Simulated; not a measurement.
Molecular dynamics, with input and output: AlN2H6F (part 1 of 5)

AlN2H6F, computed with RKS PBE0/6-31G*.

It belongs to a series of runs on one base structure; here: dynamics from the highest image of the converged band. Figures and captions count atoms from 1; the log counts them from 0 in places.

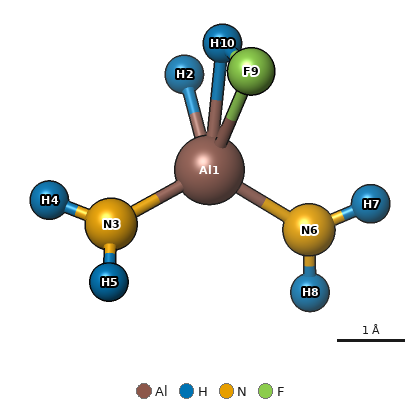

The input geometry (ball-and-stick view, seen at a tilt; atoms are numbered from 1 in the order of the input). Sticks mark near contacts.

The input
```yaml
crystal:
  periodic: [false, false, false]
  atoms:
    - { symbol: Al, position_ang: [0.021582, 0.168915, -0.089486] }
    - { symbol: H, position_ang: [0.189086, -0.453084, 1.467755] }
    - { symbol: "N", position_ang: [1.565688, 0.072763, -0.965444] }
    - { symbol: H, position_ang: [2.419547, -0.291205, -0.567959] }
    - { symbol: H, position_ang: [1.722067, 0.396564, -1.909025] }
    - { symbol: "N", position_ang: [-1.537403, 0.186104, -0.949594] }
    - { symbol: H, position_ang: [-2.407353, 0.537227, -0.57653] }
    - { symbol: H, position_ang: [-1.70034, -0.302087, -1.818286] }
    - { symbol: F, position_ang: [-0.15446, 1.706223, 1.164826] }
    - { symbol: H, position_ang: [0.018588, 0.876781, 1.725741] }
basis:
  gaussian: { orbitals: "6-31G*" }
hamiltonian:
  xc: pbe0
md:
  timestep: 0.5
  n_steps: 200
  ensemble: nve
  temperature: 300.0
  initial_velocities: maxwell_boltzmann
  seed: 9187
```

Hardware: 1 thread of Intel Xeon (Granite Rapids), 32 GiB of memory available, shared host.

Launched with:
```bash
dft run input.yaml --threads 1 --pin off --max-ram 2048MiB --backend cpu --events-out ev --progress --plain --runs-dir out
```

The program's output
```
Engine: dft, x86_64-unknown-linux-gnu
Functional definition: PBE0
  parameter a = 0.25
  parameter kappa = 0.804
  parameter beta = 0.06672455060314922
  exchange = (1 - a)*pbe_x(kappa = kappa, mu = beta*pi^2/3) + a*exact_x
  correlation = pbe_c(beta = beta)
828 factors; integrals over basis functions are off by at most 4.0e-4 eV
mean field evaluation 1: about -12371.8167 eV, gradient 7.7e1 eV
mean field evaluation 2: about -12357.9369 eV, gradient 1.1e2 eV
mean field evaluation 4: about -12383.1532 eV, gradient 4.0e0 eV
mean field evaluation 8: about -12383.1923 eV, gradient 2.8e-2 eV
mean field -12383.19225916 eV, -455.0739218948 hartree, gradient 6.4e-5 eV, S^2 0.000000; 0 other end points of the search recorded, 0 dependent functions left out
the calculation of the forces begins
reference -12383.19229415 eV, -455.0739231808 hartree; 21, 21 occupied and 55, 55 virtual orbitals, 828 factors
md step     0: t =     0.00 fs  T =   300.0 K  F+E_penalty+E_count = -12383.19225916 eV  E_kin = 0.310224 eV  conserved = -12382.88203516 eV  (23 SCF iters)
these checks for a lower state are left out or cut short: starts, cluster_reference, orbital_swaps, neighbouring_geometries, increment
828 factors; integrals over basis functions are off by at most 4.0e-4 eV
mean field evaluation 16: about -12383.1700 eV, gradient 3.7e-3 eV
mean field -12383.18598527 eV, -455.0736913338 hartree, gradient 5.5e-6 eV, S^2 0.000000; 0 other end points of the search recorded, 0 dependent functions left out
the calculation of the forces begins
reference -12383.18602027 eV, -455.0736926199 hartree; 21, 21 occupied and 55, 55 virtual orbitals, 828 factors
md step     1: t =     0.50 fs  T =   294.0 K  F+E_penalty+E_count = -12383.18598527 eV  E_kin = 0.304040 eV  conserved = -12382.88194533 eV  (27 SCF iters)
[... from here on the SCF iterations and repeated set-up lines of each step are left out, up to the last step ...]
md step     2: t =     1.00 fs  T =   277.5 K  F+E_penalty+E_count = -12383.16866545 eV  E_kin = 0.286990 eV  conserved = -12382.88167562 eV  (27 SCF iters)
md step     3: t =     1.50 fs  T =   254.6 K  F+E_penalty+E_count = -12383.14454797 eV  E_kin = 0.263236 eV  conserved = -12382.88131221 eV  (28 SCF iters)
md step     4: t =     2.00 fs  T =   230.5 K  F+E_penalty+E_count = -12383.11930366 eV  E_kin = 0.238319 eV  conserved = -12382.88098430 eV  (28 SCF iters)
md step     5: t =     2.50 fs  T =   210.1 K  F+E_penalty+E_count = -12383.09802515 eV  E_kin = 0.217215 eV  conserved = -12382.88081029 eV  (28 SCF iters)
md step     6: t =     3.00 fs  T =   195.9 K  F+E_penalty+E_count = -12383.08341892 eV  E_kin = 0.202578 eV  conserved = -12382.88084051 eV  (28 SCF iters)
md step     7: t =     3.50 fs  T =   187.6 K  F+E_penalty+E_count = -12383.07505028 eV  E_kin = 0.194020 eV  conserved = -12382.88103038 eV  (28 SCF iters)
md step     8: t =     4.00 fs  T =   182.5 K  F+E_penalty+E_count = -12383.07002428 eV  E_kin = 0.188758 eV  conserved = -12382.88126649 eV  (28 SCF iters)
md step     9: t =     4.50 fs  T =   177.2 K  F+E_penalty+E_count = -12383.06471304 eV  E_kin = 0.183285 eV  conserved = -12382.88142808 eV  (27 SCF iters)
md step    10: t =     5.00 fs  T =   169.4 K  F+E_penalty+E_count = -12383.05660342 eV  E_kin = 0.175158 eV  conserved = -12382.88144591 eV  (28 SCF iters)
md step    11: t =     5.50 fs  T =   158.6 K  F+E_penalty+E_count = -12383.04537361 eV  E_kin = 0.164047 eV  conserved = -12382.88132654 eV  (28 SCF iters)
md step    12: t =     6.00 fs  T =   146.7 K  F+E_penalty+E_count = -12383.03281471 eV  E_kin = 0.151677 eV  conserved = -12382.88113758 eV  (29 SCF iters)
md step    13: t =     6.50 fs  T =   136.2 K  F+E_penalty+E_count = -12383.02180643 eV  E_kin = 0.140837 eV  conserved = -12382.88096895 eV  (29 SCF iters)
md step    14: t =     7.00 fs  T =   129.6 K  F+E_penalty+E_count = -12383.01493871 eV  E_kin = 0.134049 eV  conserved = -12382.88088951 eV  (29 SCF iters)
md step    15: t =     7.50 fs  T =   128.2 K  F+E_penalty+E_count = -12383.01344579 eV  E_kin = 0.132527 eV  conserved = -12382.88091840 eV  (23 SCF iters)
md step    16: t =     8.00 fs  T =   131.4 K  F+E_penalty+E_count = -12383.01689671 eV  E_kin = 0.135873 eV  conserved = -12382.88102360 eV  (25 SCF iters)
md step    17: t =     8.50 fs  T =   137.8 K  F+E_penalty+E_count = -12383.02367378 eV  E_kin = 0.142528 eV  conserved = -12382.88114609 eV  (29 SCF iters)
md step    18: t =     9.00 fs  T =   145.7 K  F+E_penalty+E_count = -12383.03187282 eV  E_kin = 0.150636 eV  conserved = -12382.88123650 eV  (29 SCF iters)
md step    19: t =     9.50 fs  T =   153.6 K  F+E_penalty+E_count = -12383.04006854 eV  E_kin = 0.158785 eV  conserved = -12382.88128372 eV  (27 SCF iters)
md step    20: t =    10.00 fs  T =   160.7 K  F+E_penalty+E_count = -12383.04750465 eV  E_kin = 0.166184 eV  conserved = -12382.88132082 eV  (28 SCF iters)
md step    21: t =    10.50 fs  T =   166.5 K  F+E_penalty+E_count = -12383.05362443 eV  E_kin = 0.172224 eV  conserved = -12382.88140038 eV  (28 SCF iters)
md step    22: t =    11.00 fs  T =   170.0 K  F+E_penalty+E_count = -12383.05731656 eV  E_kin = 0.175768 eV  conserved = -12382.88154859 eV  (28 SCF iters)
md step    23: t =    11.50 fs  T =   169.1 K  F+E_penalty+E_count = -12383.05657150 eV  E_kin = 0.174850 eV  conserved = -12382.88172175 eV  (27 SCF iters)
md step    24: t =    12.00 fs  T =   161.8 K  F+E_penalty+E_count = -12383.04916919 eV  E_kin = 0.167365 eV  conserved = -12382.88180437 eV  (28 SCF iters)
md step    25: t =    12.50 fs  T =   147.7 K  F+E_penalty+E_count = -12383.03437249 eV  E_kin = 0.152695 eV  conserved = -12382.88167740 eV  (28 SCF iters)
md step    26: t =    13.00 fs  T =   128.9 K  F+E_penalty+E_count = -12383.01459182 eV  E_kin = 0.133262 eV  conserved = -12382.88132979 eV  (27 SCF iters)
md step    27: t =    13.50 fs  T =   110.7 K  F+E_penalty+E_count = -12382.99540895 eV  E_kin = 0.114490 eV  conserved = -12382.88091917 eV  (28 SCF iters)
md step    28: t =    14.00 fs  T =    99.1 K  F+E_penalty+E_count = -12382.98317785 eV  E_kin = 0.102496 eV  conserved = -12382.88068137 eV  (29 SCF iters)
md step    29: t =    14.50 fs  T =    97.5 K  F+E_penalty+E_count = -12382.98157097 eV  E_kin = 0.100833 eV  conserved = -12382.88073799 eV  (21 SCF iters)
md step    30: t =    15.00 fs  T =   105.2 K  F+E_penalty+E_count = -12382.98979394 eV  E_kin = 0.108790 eV  conserved = -12382.88100411 eV  (28 SCF iters)
md step    31: t =    15.50 fs  T =   118.4 K  F+E_penalty+E_count = -12383.00377575 eV  E_kin = 0.122483 eV  conserved = -12382.88129318 eV  (29 SCF iters)
md step    32: t =    16.00 fs  T =   132.9 K  F+E_penalty+E_count = -12383.01890314 eV  E_kin = 0.137426 eV  conserved = -12382.88147734 eV  (29 SCF iters)
md step    33: t =    16.50 fs  T =   145.5 K  F+E_penalty+E_count = -12383.03201980 eV  E_kin = 0.150481 eV  conserved = -12382.88153859 eV  (29 SCF iters)
md step    34: t =    17.00 fs  T =   155.1 K  F+E_penalty+E_count = -12383.04185931 eV  E_kin = 0.160345 eV  conserved = -12382.88151461 eV  (25 SCF iters)
md step    35: t =    17.50 fs  T =   161.6 K  F+E_penalty+E_count = -12383.04857974 eV  E_kin = 0.167140 eV  conserved = -12382.88143991 eV  (29 SCF iters)
md step    36: t =    18.00 fs  T =   166.2 K  F+E_penalty+E_count = -12383.05324650 eV  E_kin = 0.171915 eV  conserved = -12382.88133200 eV  (28 SCF iters)
md step    37: t =    18.50 fs  T =   170.5 K  F+E_penalty+E_count = -12383.05750731 eV  E_kin = 0.176297 eV  conserved = -12382.88121042 eV  (29 SCF iters)
md step    38: t =    19.00 fs  T =   176.1 K  F+E_penalty+E_count = -12383.06321651 eV  E_kin = 0.182100 eV  conserved = -12382.88111656 eV  (29 SCF iters)
md step    39: t =    19.50 fs  T =   184.4 K  F+E_penalty+E_count = -12383.07174700 eV  E_kin = 0.190636 eV  conserved = -12382.88111114 eV  (27 SCF iters)
md step    40: t =    20.00 fs  T =   195.2 K  F+E_penalty+E_count = -12383.08305456 eV  E_kin = 0.201810 eV  conserved = -12382.88124486 eV  (28 SCF iters)
md step    41: t =    20.50 fs  T =   206.4 K  F+E_penalty+E_count = -12383.09495312 eV  E_kin = 0.213438 eV  conserved = -12382.88151501 eV  (27 SCF iters)
md step    42: t =    21.00 fs  T =   214.1 K  F+E_penalty+E_count = -12383.10323859 eV  E_kin = 0.221402 eV  conserved = -12382.88183683 eV  (28 SCF iters)
md step    43: t =    21.50 fs  T =   213.7 K  F+E_penalty+E_count = -12383.10306980 eV  E_kin = 0.221016 eV  conserved = -12382.88205366 eV  (28 SCF iters)
md step    44: t =    22.00 fs  T =   202.5 K  F+E_penalty+E_count = -12383.09138840 eV  E_kin = 0.209384 eV  conserved = -12382.88200392 eV  (28 SCF iters)
md step    45: t =    22.50 fs  T =   181.5 K  F+E_penalty+E_count = -12383.06931001 eV  E_kin = 0.187678 eV  conserved = -12382.88163198 eV  (29 SCF iters)
md step    46: t =    23.00 fs  T =   156.4 K  F+E_penalty+E_count = -12383.04282071 eV  E_kin = 0.161745 eV  conserved = -12382.88107594 eV  (29 SCF iters)
md step    47: t =    23.50 fs  T =   135.3 K  F+E_penalty+E_count = -12383.02056539 eV  E_kin = 0.139938 eV  conserved = -12382.88062700 eV  (29 SCF iters)
md step    48: t =    24.00 fs  T =   124.7 K  F+E_penalty+E_count = -12383.00946222 eV  E_kin = 0.128931 eV  conserved = -12382.88053099 eV  (23 SCF iters)
md step    49: t =    24.50 fs  T =   126.0 K  F+E_penalty+E_count = -12383.01104451 eV  E_kin = 0.130243 eV  conserved = -12382.88080134 eV  (29 SCF iters)
md step    50: t =    25.00 fs  T =   135.4 K  F+E_penalty+E_count = -12383.02120551 eV  E_kin = 0.139970 eV  conserved = -12382.88123600 eV  (29 SCF iters)
md step    51: t =    25.50 fs  T =   146.6 K  F+E_penalty+E_count = -12383.03314887 eV  E_kin = 0.151551 eV  conserved = -12382.88159835 eV  (28 SCF iters)
md step    52: t =    26.00 fs  T =   154.0 K  F+E_penalty+E_count = -12383.04100299 eV  E_kin = 0.159246 eV  conserved = -12382.88175702 eV  (25 SCF iters)
md step    53: t =    26.50 fs  T =   155.0 K  F+E_penalty+E_count = -12383.04198486 eV  E_kin = 0.160287 eV  conserved = -12382.88169831 eV  (29 SCF iters)
md step    54: t =    27.00 fs  T =   150.2 K  F+E_penalty+E_count = -12383.03677076 eV  E_kin = 0.155295 eV  conserved = -12382.88147610 eV  (29 SCF iters)
md step    55: t =    27.50 fs  T =   142.7 K  F+E_penalty+E_count = -12383.02871939 eV  E_kin = 0.147545 eV  conserved = -12382.88117487 eV  (29 SCF iters)
md step    56: t =    28.00 fs  T =   137.0 K  F+E_penalty+E_count = -12383.02252134 eV  E_kin = 0.141625 eV  conserved = -12382.88089605 eV  (30 SCF iters)
md step    57: t =    28.50 fs  T =   137.1 K  F+E_penalty+E_count = -12383.02254965 eV  E_kin = 0.141805 eV  conserved = -12382.88074450 eV  (23 SCF iters)
md step    58: t =    29.00 fs  T =   145.4 K  F+E_penalty+E_count = -12383.03117430 eV  E_kin = 0.150373 eV  conserved = -12382.88080155 eV  (22 SCF iters)
md step    59: t =    29.50 fs  T =   160.9 K  F+E_penalty+E_count = -12383.04749436 eV  E_kin = 0.166405 eV  conserved = -12382.88108955 eV  (29 SCF iters)
md step    60: t =    30.00 fs  T =   179.4 K  F+E_penalty+E_count = -12383.06703600 eV  E_kin = 0.185489 eV  conserved = -12382.88154710 eV  (28 SCF iters)
md step    61: t =    30.50 fs  T =   194.1 K  F+E_penalty+E_count = -12383.08277935 eV  E_kin = 0.200749 eV  conserved = -12382.88203012 eV  (29 SCF iters)
md step    62: t =    31.00 fs  T =   198.4 K  F+E_penalty+E_count = -12383.08747637 eV  E_kin = 0.205136 eV  conserved = -12382.88234020 eV  (29 SCF iters)
md step    63: t =    31.50 fs  T =   188.1 K  F+E_penalty+E_count = -12383.07675010 eV  E_kin = 0.194459 eV  conserved = -12382.88229117 eV  (29 SCF iters)
md step    64: t =    32.00 fs  T =   164.5 K  F+E_penalty+E_count = -12383.05187897 eV  E_kin = 0.170060 eV  conserved = -12382.88181863 eV  (29 SCF iters)
md step    65: t =    32.50 fs  T =   134.9 K  F+E_penalty+E_count = -12383.02057428 eV  E_kin = 0.139484 eV  conserved = -12382.88109040 eV  (28 SCF iters)
md step    66: t =    33.00 fs  T =   110.0 K  F+E_penalty+E_count = -12382.99422805 eV  E_kin = 0.113742 eV  conserved = -12382.88048589 eV  (30 SCF iters)
md step    67: t =    33.50 fs  T =    98.4 K  F+E_penalty+E_count = -12382.98215905 eV  E_kin = 0.101805 eV  conserved = -12382.88035409 eV  (22 SCF iters)
md step    68: t =    34.00 fs  T =   102.2 K  F+E_penalty+E_count = -12382.98645402 eV  E_kin = 0.105724 eV  conserved = -12382.88073037 eV  (23 SCF iters)
md step    69: t =    34.50 fs  T =   116.1 K  F+E_penalty+E_count = -12383.00141921 eV  E_kin = 0.120095 eV  conserved = -12382.88132442 eV  (29 SCF iters)
md step    70: t =    35.00 fs  T =   131.6 K  F+E_penalty+E_count = -12383.01783057 eV  E_kin = 0.136047 eV  conserved = -12382.88178362 eV  (29 SCF iters)
md step    71: t =    35.50 fs  T =   141.5 K  F+E_penalty+E_count = -12383.02827672 eV  E_kin = 0.146350 eV  conserved = -12382.88192632 eV  (25 SCF iters)
md step    72: t =    36.00 fs  T =   143.5 K  F+E_penalty+E_count = -12383.03012484 eV  E_kin = 0.148356 eV  conserved = -12382.88176910 eV  (29 SCF iters)
md step    73: t =    36.50 fs  T =   139.3 K  F+E_penalty+E_count = -12383.02547258 eV  E_kin = 0.144035 eV  conserved = -12382.88143774 eV  (29 SCF iters)
md step    74: t =    37.00 fs  T =   133.7 K  F+E_penalty+E_count = -12383.01928912 eV  E_kin = 0.138206 eV  conserved = -12382.88108302 eV  (28 SCF iters)
md step    75: t =    37.50 fs  T =   131.7 K  F+E_penalty+E_count = -12383.01702878 eV  E_kin = 0.136191 eV  conserved = -12382.88083778 eV  (22 SCF iters)
md step    76: t =    38.00 fs  T =   137.0 K  F+E_penalty+E_count = -12383.02247615 eV  E_kin = 0.141684 eV  conserved = -12382.88079178 eV  (23 SCF iters)
md step    77: t =    38.50 fs  T =   150.2 K  F+E_penalty+E_count = -12383.03628588 eV  E_kin = 0.155315 eV  conserved = -12382.88097138 eV  (23 SCF iters)
md step    78: t =    39.00 fs  T =   168.5 K  F+E_penalty+E_count = -12383.05555919 eV  E_kin = 0.174229 eV  conserved = -12382.88133030 eV  (23 SCF iters)
md step    79: t =    39.50 fs  T =   186.5 K  F+E_penalty+E_count = -12383.07459771 eV  E_kin = 0.192838 eV  conserved = -12382.88175928 eV  (28 SCF iters)
md step    80: t =    40.00 fs  T =   197.8 K  F+E_penalty+E_count = -12383.08667642 eV  E_kin = 0.204566 eV  conserved = -12382.88211037 eV  (28 SCF iters)
md step    81: t =    40.50 fs  T =   197.5 K  F+E_penalty+E_count = -12383.08643180 eV  E_kin = 0.204203 eV  conserved = -12382.88222887 eV  (28 SCF iters)
md step    82: t =    41.00 fs  T =   184.0 K  F+E_penalty+E_count = -12383.07228464 eV  E_kin = 0.190277 eV  conserved = -12382.88200780 eV  (28 SCF iters)
md step    83: t =    41.50 fs  T =   161.0 K  F+E_penalty+E_count = -12383.04800058 eV  E_kin = 0.166532 eV  conserved = -12382.88146892 eV  (27 SCF iters)
md step    84: t =    42.00 fs  T =   136.7 K  F+E_penalty+E_count = -12383.02215666 eV  E_kin = 0.141328 eV  conserved = -12382.88082822 eV  (28 SCF iters)
md step    85: t =    42.50 fs  T =   120.2 K  F+E_penalty+E_count = -12383.00469670 eV  E_kin = 0.124267 eV  conserved = -12382.88042942 eV  (23 SCF iters)
md step    86: t =    43.00 fs  T =   117.2 K  F+E_penalty+E_count = -12383.00173257 eV  E_kin = 0.121219 eV  conserved = -12382.88051312 eV  (22 SCF iters)
md step    87: t =    43.50 fs  T =   126.7 K  F+E_penalty+E_count = -12383.01200164 eV  E_kin = 0.130991 eV  conserved = -12382.88101050 eV  (30 SCF iters)
md step    88: t =    44.00 fs  T =   141.5 K  F+E_penalty+E_count = -12383.02789019 eV  E_kin = 0.146293 eV  conserved = -12382.88159741 eV  (29 SCF iters)
md step    89: t =    44.50 fs  T =   153.1 K  F+E_penalty+E_count = -12383.04024958 eV  E_kin = 0.158299 eV  conserved = -12382.88195048 eV  (28 SCF iters)
md step    90: t =    45.00 fs  T =   156.1 K  F+E_penalty+E_count = -12383.04334486 eV  E_kin = 0.161408 eV  conserved = -12382.88193733 eV  (25 SCF iters)
md step    91: t =    45.50 fs  T =   150.3 K  F+E_penalty+E_count = -12383.03704718 eV  E_kin = 0.155423 eV  conserved = -12382.88162466 eV  (28 SCF iters)
md step    92: t =    46.00 fs  T =   140.0 K  F+E_penalty+E_count = -12383.02596436 eV  E_kin = 0.144778 eV  conserved = -12382.88118628 eV  (27 SCF iters)
md step    93: t =    46.50 fs  T =   131.5 K  F+E_penalty+E_count = -12383.01680330 eV  E_kin = 0.135993 eV  conserved = -12382.88081010 eV  (29 SCF iters)
md step    94: t =    47.00 fs  T =   130.3 K  F+E_penalty+E_count = -12383.01541539 eV  E_kin = 0.134780 eV  conserved = -12382.88063504 eV  (23 SCF iters)
md step    95: t =    47.50 fs  T =   139.1 K  F+E_penalty+E_count = -12383.02456407 eV  E_kin = 0.143845 eV  conserved = -12382.88071896 eV  (23 SCF iters)
md step    96: t =    48.00 fs  T =   156.6 K  F+E_penalty+E_count = -12383.04297371 eV  E_kin = 0.161939 eV  conserved = -12382.88103442 eV  (24 SCF iters)
md step    97: t =    48.50 fs  T =   178.2 K  F+E_penalty+E_count = -12383.06574594 eV  E_kin = 0.184257 eV  conserved = -12382.88148943 eV  (27 SCF iters)
md step    98: t =    49.00 fs  T =   197.2 K  F+E_penalty+E_count = -12383.08584496 eV  E_kin = 0.203892 eV  conserved = -12382.88195309 eV  (29 SCF iters)
md step    99: t =    49.50 fs  T =   206.9 K  F+E_penalty+E_count = -12383.09624454 eV  E_kin = 0.213974 eV  conserved = -12382.88227041 eV  (28 SCF iters)
md step   100: t =    50.00 fs  T =   203.2 K  F+E_penalty+E_count = -12383.09242853 eV  E_kin = 0.210145 eV  conserved = -12382.88228325 eV  (28 SCF iters)
md step   101: t =    50.50 fs  T =   186.6 K  F+E_penalty+E_count = -12383.07481032 eV  E_kin = 0.192913 eV  conserved = -12382.88189748 eV  (29 SCF iters)
md step   102: t =    51.00 fs  T =   163.2 K  F+E_penalty+E_count = -12383.04995221 eV  E_kin = 0.168743 eV  conserved = -12382.88120932 eV  (28 SCF iters)
md step   103: t =    51.50 fs  T =   143.3 K  F+E_penalty+E_count = -12383.02878575 eV  E_kin = 0.148216 eV  conserved = -12382.88057015 eV  (29 SCF iters)
md step   104: t =    52.00 fs  T =   136.1 K  F+E_penalty+E_count = -12383.02116342 eV  E_kin = 0.140761 eV  conserved = -12382.88040202 eV  (23 SCF iters)
md step   105: t =    52.50 fs  T =   143.9 K  F+E_penalty+E_count = -12383.02964504 eV  E_kin = 0.148816 eV  conserved = -12382.88082876 eV  (29 SCF iters)
md step   106: t =    53.00 fs  T =   160.7 K  F+E_penalty+E_count = -12383.04775463 eV  E_kin = 0.166219 eV  conserved = -12382.88153565 eV  (29 SCF iters)
md step   107: t =    53.50 fs  T =   176.5 K  F+E_penalty+E_count = -12383.06461325 eV  E_kin = 0.182558 eV  conserved = -12382.88205518 eV  (29 SCF iters)
md step   108: t =    54.00 fs  T =   183.5 K  F+E_penalty+E_count = -12383.07193030 eV  E_kin = 0.189797 eV  conserved = -12382.88213347 eV  (29 SCF iters)
md step   109: t =    54.50 fs  T =   180.1 K  F+E_penalty+E_count = -12383.06803998 eV  E_kin = 0.186218 eV  conserved = -12382.88182182 eV  (25 SCF iters)
md step   110: t =    55.00 fs  T =   170.2 K  F+E_penalty+E_count = -12383.05737193 eV  E_kin = 0.176029 eV  conserved = -12382.88134282 eV  (29 SCF iters)
md step   111: t =    55.50 fs  T =   160.7 K  F+E_penalty+E_count = -12383.04714618 eV  E_kin = 0.166216 eV  conserved = -12382.88093062 eV  (28 SCF iters)
md step   112: t =    56.00 fs  T =   157.6 K  F+E_penalty+E_count = -12383.04370467 eV  E_kin = 0.162963 eV  conserved = -12382.88074172 eV  (22 SCF iters)
```

Run time: the PBE0/6-31G* dynamics run behind this (10 atoms in its input) took 5.7 min (wall time) on one thread of Intel Xeon 6975P-C (Granite Rapids). The machine was shared, and the program was a development build.
